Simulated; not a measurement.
# Single-point calculation, with input and output: HS

The run: single-point calculation of HS, multiplicity 2. Method and program: CCSD(T)/def2-TZVPP, UHF.

The geometry was optimised with PBE0/def2-SVP.

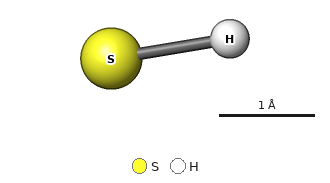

**Figure 1.** The structure as given in the input (ball-and-stick view, seen at a tilt). Bond lengths as drawn: H–S 1.35 Å.

### The input
```yaml
basis:
  gaussian:
    orbitals: def2-TZVPP
crystal:
  periodic: [false, false, false]
  atoms:
    - {symbol: S, position_ang: [0.497366, -0.286599, 0.244282]}
    - {symbol: H, position_ang: [0.096034, 1.003699, 0.162018]}
magnetization:
  spin_polarized: true
  initial_magnetization: 1
correlation:
  method: ccsd_t
  frozen_orbitals: {H: 0, S: 5}
scf:
  omitted_lower_state_checks: [cluster_reference, increment]
```

Run as:
```bash
dft run molecule.yaml --threads 1 --pin off --max-ram 3480MiB --events-out events.jsonl --progress --plain --runs-dir runs
```

### Output
```
Functional definition: HF
  name "HF"
  exchange = exact_x
  correlation = 0
these checks for a lower state are left out or cut short: cluster_reference, increment
311 factors; integrals over basis functions are off by at most 1.3e-3 eV
mean field evaluation 1: about -10832.3959 eV, gradient 6.8e0 eV
mean field evaluation 2: about -10832.3971 eV, gradient 6.8e0 eV
mean field evaluation 4: about -10832.8035 eV, gradient 9.7e-1 eV
mean field evaluation 8: about -10832.8137 eV, gradient 2.5e-3 eV
mean field evaluation 16: about -10832.8137 eV, gradient 6.9e-2 eV
mean field -10832.81373412 eV, -398.0985619842 hartree, gradient 2.6e-6 eV, S^2 0.763751; 2 other end points of the search recorded, 0 dependent functions left out
5 core orbitals not correlated: weight in the atoms' cores, before any rotation towards them, 1.000 or more for the frozen orbitals, at most 0.000 for the correlated occupied ones
reference -10832.81373412 eV, -398.0985619842 hartree; 4, 3 occupied and 47, 48 virtual orbitals, 311 factors
second order -4.12613831 eV of doubles, -0.00000000 eV of singles
cycle   1  -4.63015376 eV  change   -5.0e-1 eV  update   4.8e-2
cycle   2  -4.80080333 eV  change   -1.7e-1 eV  update   1.7e-2
cycle   3  -4.81070988 eV  change   -9.9e-3 eV  update   4.3e-3
cycle   4  -4.81090843 eV  change   -2.0e-4 eV  update   1.2e-3
cycle   5  -4.81060612 eV  change    3.0e-4 eV  update   4.3e-4
cycle   6  -4.81069300 eV  change   -8.7e-5 eV  update   1.4e-4
cycle   7  -4.81071534 eV  change   -2.2e-5 eV  update   4.0e-5
cycle   8  -4.81071225 eV  change    3.1e-6 eV  update   1.3e-5
cycle   9  -4.81071045 eV  change    1.8e-6 eV  update   3.7e-6
perturbative correction -0.17027321 eV, -0.0062574250 hartree
Total energy: -10837.79471778 eV, -398.2816097574 hartree
Checks for a lower state left out: cluster_reference, increment
```

### Results in brief

- outcome: converged
- total energy: −398.281610 hartree
- SCF energy: −398.098562 hartree
- MP2 energy: −398.250195 hartree
- CCSD energy: −398.275352 hartree
- correlation energy: −0.183048 hartree
- (T) correction: −0.006257 hartree
- basis functions: 56
- T1 diagnostic: 0.011
- ⟨S²⟩: 0.764
- SCF solution under orbital rotations: stable
- hardware: 1 thread of Arm Neoverse V1, 112 GiB of memory available, shared host
- wall time: 1 s
- peak memory: 0.13 GiB
